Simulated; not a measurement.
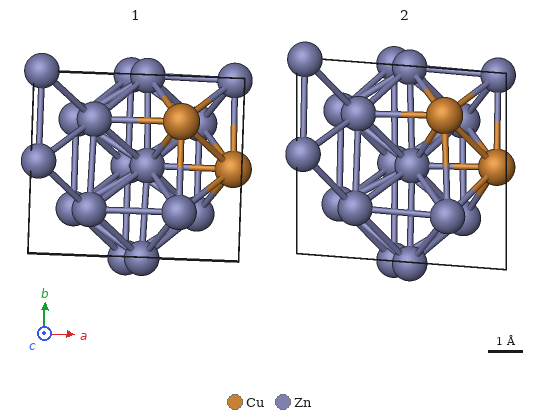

Two geometries of crystalline Zn7Cu (a generated structure, set up in P1) (coarse preliminary run), drawn at one scale. One is the start of a relaxation, the other its converged end. Style: ball-and-stick. Shown: the cell of the calculation, along the c axis.

Computed with DFT PBE, scalar-relativistic, plane waves, PAW. (plane-wave cutoff 420 eV; k-point mesh 3 × 4 × 4; occupations gaussian; smearing width 0.1 eV; no spin polarisation; cell and atoms relaxed; force threshold 0.04 eV/Å; at most 25 steps)

**Which one is relaxed?**

Structure 1 is the relaxed one. Case: elements placed on the bcc lattice at random, relaxed further on a centred mesh. The atom that moves furthest relative to the cell is a Cu atom (0.094 Å roughly along [1 −3 0]). Largest moves by element: Cu 0.094 Å, Zn 0.092 Å. Cell: a 6.367 → 6.389 Å (+0.3 %), b 5.930 → 5.518 Å (−6.9 %), c 6.127 → 6.491 Å (+5.9 %), α 90.1° → 89.6°, β 94.3° → 94.5°, γ 94.4° → 90.3°. Volume −0.8 %. Among the contacts that change: Cu–Zn 3.152 → 2.834 Å, Cu–Zn 3.050 → 2.742 Å, Zn–Zn 3.105 → 2.816 Å, Zn–Zn 3.075 → 2.788 Å. The space group stays P1 (No. 1). Over 6 accepted moves (9 points after the start) the energy falls by 30.8 meV per atom. Largest force component: 0.14 eV/Å at the start, 0.0097 eV/Å at the end. Pressure: 1.13 GPa at the start and −0.03 GPa at the end. The line search rejected the trial steps at points 3, 6 of the run. At 1 point the geometry stayed and the basis and grid were re-selected for the new cell (energy shift of less than 0.05 meV per atom at most each time). Cost: 6.3 min on 4 threads of Arm Neoverse V2, with other jobs on the host, peak memory 1.3 GiB.
